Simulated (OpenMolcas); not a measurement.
# [NH2]− (SMILES [NH2-]): levels of theory compared

Wanted: a comparison of 6 runs (B2PLYP/6-31G, B3LYP/6-31G, M06-2X/6-31G, UB3LYP/6-31G, r2SCAN/6-31G, CISD/6-31G) of [NH2]−. 

The calculation is run with OpenMolcas 26.06.

**1. The system as given**

[NH2]− has 3 atoms, charge -1, and is taken as a singlet. As SMILES, `[NH2-]`. The N1–H3 distance was set to 1.798 Å, away from the relaxed value. At this shape a bond of the SMILES string is far longer than usual.

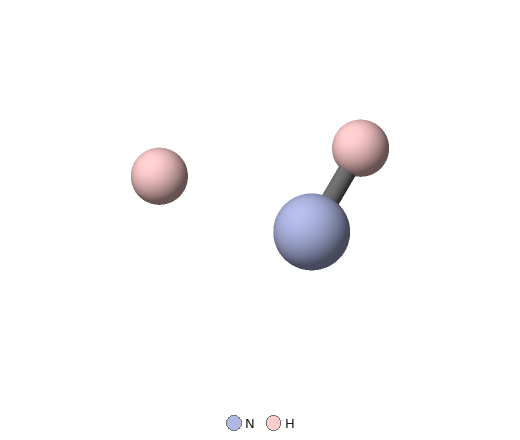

Viewed from a chosen angle; nitrogen light blue, hydrogen pink.

**2. The energy at B2PLYP/6-31G (run 1)**

Contents of calc.input:

```
&GATEWAY
  BASLIB
  $CurrDir
  BASISSET
  N.6-31G....
  N1 0.949655 0.093415 0.538768 angstrom
  End of Basis
  BASISSET
  H.6-31G....
  H2 0.732955 1.097615 0.526068 angstrom
  H3 -0.467700 -0.598200 -0.324700 angstrom
  End of Basis

&SEWARD
  GRIDINPUT
  Grid=UltraFine
  End of Grid

&SCF
  CHARGE
  -1
  KSDFT
  B2PLYP_SCF
  THRESHOLDS
  1e-10 1e-07 1e-07 1e-05
  PRORBITALS
  1 1

&MBPT2
  FROZEN
  1
```

The basis set 6-31G is read from a file made from the Basis Set Exchange's data (not shown).

On the command line:

```sh
$ export MOLCAS_MEM=1860
$ pymolcas calc.input > calc.log
```

Standard output:

```text
--- Start Module: gateway ---
[...]
--- Stop Module: gateway /rc=_RC_ALL_IS_WELL_ ---
[...]
      Basis functions           13
[...]
--- Start Module: scf ---
[...]
       Convergence after  15 Iterations
[...]
::    Total KS-DFT energy                             -55.6069744488
[...]
      Total spin, S                                     0.0000000000
[...]
      Total electronic charge=   10.000000
      Total            charge=   -1.000000
[...]
      Dipole Moment (debye):
      Origin of the operator (angstrom)=    0.8468    0.1131    0.4836
                   X=  1.3097E+00               Y=  2.2261E+00               Z=  9.6851E-01           Total=  2.7585E+00
      Center of Charge (angstrom)
[...]
--- Stop Module: scf /rc=_RC_ALL_IS_WELL_ ---
[...]
--- Start Module: mbpt2 ---
[...]
 ###    WARNING: MP2 implementation intended for RHF references only         ###
 ###############################################################################
MBPT2 WARNING: Reference function according to RunFile:KS-DFT
I'll assume you know what you're doing and continue
WARNING!
Default frozen orbitals as non valence orbitals is overwritten by user input.
Default values:   1
[...]
       Reference weight ( Cref**2 )         =        0.89774
::    Total MBPT2 energy                              -55.7688282172
[...]
      Total MBPT2 calculations                           0.03      0.03
--- Stop Module: mbpt2 /rc=_RC_ALL_IS_WELL_ ---
[...]
```

Wall time 3 s (1 thread of Arm Neoverse V2, shared host); peak memory 0.37 GiB.

**3. A single-point energy at B3LYP/6-31G (run 2)**

Contents of calc.inp:

```
* H2N Kohn-Sham DFT
&GATEWAY
BasLib=$CurrDir
BasisSet
N.6-31G....
N1 0.949655 0.093415 0.538768 angstrom
End of Basis
BasisSet
H.6-31G....
H2 0.732955 1.097615 0.526068 angstrom
H3 -0.467700 -0.598200 -0.324700 angstrom
End of Basis
&SEWARD
GridInput
Grid=UltraFine
End of Grid
&SCF
Charge=-1
KSDFT=B3LYP
Thresholds=1e-10 1e-07 1e-07 1e-05
PrOrbitals=1 1
```

The basis set 6-31G is read from a file made from the Basis Set Exchange's data (not shown).

On the command line:

```sh
$ export MOLCAS_MEM=1860
$ pymolcas calc.inp > calc.log
```

Standard output:

```text
--- Start Module: gateway ---
[...]
--- Stop Module: gateway /rc=_RC_ALL_IS_WELL_ ---
--- Start Module: seward ---
[...]
      Basis functions           13
--- Stop Module: seward /rc=_RC_ALL_IS_WELL_ ---
--- Start Module: scf ---
[...]
       Convergence after  14 Iterations
[...]
::    Total KS-DFT energy                             -55.7409624230
[...]
      Total spin, S                                     0.0000000000
[...]
      Total electronic charge=   10.000000
      Total            charge=   -1.000000
[...]
      Dipole Moment (debye):
      Origin of the operator (angstrom)=    0.8468    0.1131    0.4836
                   X=  1.1073E+00               Y=  1.9856E+00               Z=  8.2995E-01           Total=  2.4202E+00
      Center of Charge (angstrom)
[...]
--- Stop Module: scf /rc=_RC_ALL_IS_WELL_ ---
[...]
```

Wall time 3.3 s (1 thread of Arm Neoverse V2, shared host); peak memory 0.37 GiB.

**4. A single-point energy at M06-2X/6-31G (run 3)**

Contents of calc.inp:

```
* H2N Kohn-Sham DFT
>>> EXPORT MOLCAS_PRINT=2

&GATEWAY
  BasLib=$CurrDir
  BasisSet
  N.6-31G....
  N1 0.949655 0.093415 0.538768 angstrom
  End of Basis
  BasisSet
  H.6-31G....
  H2 0.732955 1.097615 0.526068 angstrom
  H3 -0.467700 -0.598200 -0.324700 angstrom
  End of Basis

&SEWARD
  GridInput
  Grid=UltraFine
  End of Grid

&SCF
  Charge=-1
  KSDFT=M062X
  Thresholds=1e-10 1e-07 1e-07 1e-05
  PrOrbitals=1 1
```

The basis set 6-31G is read from a file made from the Basis Set Exchange's data (not shown).

On the command line:

```sh
$ export MOLCAS_MEM=1860
$ pymolcas calc.inp > calc.log
```

Standard output:

```text
--- Start Module: gateway ---
[...]
--- Stop Module: gateway /rc=_RC_ALL_IS_WELL_ ---
--- Start Module: seward ---
[...]
      Basis functions           13
--- Stop Module: seward /rc=_RC_ALL_IS_WELL_ ---
--- Start Module: scf ---
[...]
       Convergence after  15 Iterations
[...]
::    Total KS-DFT energy                             -55.6989671817
[...]
      Total spin, S                                     0.0000000000
[...]
      Total electronic charge=   10.000000
      Total            charge=   -1.000000
[...]
      Dipole Moment (debye):
      Origin of the operator (angstrom)=    0.8468    0.1131    0.4836
                   X=  9.9157E-01               Y=  2.0040E+00               Z=  7.6749E-01           Total=  2.3639E+00
      Center of Charge (angstrom)
[...]
--- Stop Module: scf /rc=_RC_ALL_IS_WELL_ ---
[...]
```

Run time: 3.6 s. Hardware: 1 thread of Arm Neoverse V2, shared host; peak memory 0.37 GiB.

Runs 4 to 5 aren't shown in full; the table further down has their settings and results.

**5. A single-point energy at CISD/6-31G (run 6)**

Contents of calc.inp:

```
&GATEWAY
 BasLib=$CurrDir
 BasisSet
 N.6-31G....
 N1 0.949655 0.093415 0.538768 angstrom
 End of Basis
 BasisSet
 H.6-31G....
 H2 0.732955 1.097615 0.526068 angstrom
 H3 -0.467700 -0.598200 -0.324700 angstrom
 End of Basis

&SEWARD

&SCF
 Charge=-1
 Thresholds=1e-10 1e-07 1e-07 1e-05
 PrOrbitals=1 1

&MOTRA
 Frozen=1

&GUGA
 Electrons=8
 Spin=1
 Inactive=4
 Active=0
 CIAll=1

&CPF
 SDCI
```

The basis set 6-31G is read from a file made from the Basis Set Exchange's data (not shown).

On the command line:

```sh
$ export MOLCAS_MEM=1860
$ pymolcas calc.inp > calc.log
```

Standard output:

```text
--- Start Module: gateway ---
[...]
--- Stop Module: gateway /rc=_RC_ALL_IS_WELL_ ---
[...]
      Basis functions           13
[...]
       Convergence after  17 Iterations
[...]
::    Total SCF energy                                -55.3627323226
[...]
      Total spin, S                                     0.0000000000
[...]
      *** WARNING: Default frozen orbitals is overwritten by user input.
      *** Default values:   1
[...]
--- Start Module: guga ---
[...]
--- Stop Module: guga /rc=_RC_ALL_IS_WELL_ ---
--- Start Module: cpf ---
[...]
      Active orbitals                            0       0
[...]
      Spin quantum number                      0.0
[...]
     FINAL CI ENERGY           -55.49557008
     FINAL CORRELATION ENERGY   -0.13283776  REFERENCE ENERGY     -55.36273232
[...]
     REL. CI ENERGY            -55.49557008
[...]
      Total electronic charge=   10.000000
      Total            charge=   -1.000000
[...]
      Dipole Moment (debye):
      Origin of the operator (angstrom)=    0.8468    0.1131    0.4836
                   X=  7.9653E-01               Y=  1.9729E+00               Z=  6.5556E-01           Total=  2.2263E+00
      Quadrupole Moment (debye*angstrom):
[...]
--- Stop Module: cpf /rc=_RC_ALL_IS_WELL_ ---
[...]
```

Wall time 1.5 s (1 thread of Arm Neoverse V2, shared host); peak memory 0.37 GiB.

**6. All runs side by side**

```
run         level  frozen core orbitals  scramble  energy (Eh)  HOMO energy (eV)  LUMO energy (eV)  HOMO–LUMO gap (eV)  wall time
  1  B2PLYP/6-31G                     1         –   -55.650675              0.98              8.45                7.46        3 s
  2   B3LYP/6-31G                     –         –   -55.740962              3.19              6.65                3.46      3.3 s
  3  M06-2X/6-31G                     –         –   -55.698967              1.29              7.89                6.60      3.6 s
  4  UB3LYP/6-31G                     –      0.25   -55.740962              3.19              6.65                3.46      6.3 s
  5  r2SCAN/6-31G                     –         –   -55.700597              4.28              5.89                1.61      3.9 s
  6    CISD/6-31G                     1         –   -55.495570             -1.72             11.07               12.79      1.5 s
```

**7. Results**

```
                                                    quantity         value
                                         run 6: total energy  -55.49557 Eh
                  run 6: HOMO energy (Hartree–Fock orbitals)      -1.72 eV
                  run 6: LUMO energy (Hartree–Fock orbitals)      11.07 eV
run 6: HOMO–LUMO gap (to an unbound level, set by the basis)      12.79 eV
           run 6: correlation energy (1 core orbital frozen)    -132.8 mEh
```

In words: Over runs 1, 2, 3, 4, 5 the HOMO–LUMO gap runs from 1.61 eV (r2SCAN/6-31G) to 7.46 eV (B2PLYP/6-31G). The empty levels of an anion lie above zero and hang on the basis. A double hybrid's value is that of its SCF part. For B2PLYP the log adds the whole second-order term; the table takes 0.27 of it, as the functional is defined. Totals of different functionals can't be ranked against each other. In runs 1, 2, 3, 4, 5 the HOMO lies above zero, so the outermost electron may be held by the basis alone. All runs together took 22 s, the longest 6.3 s.
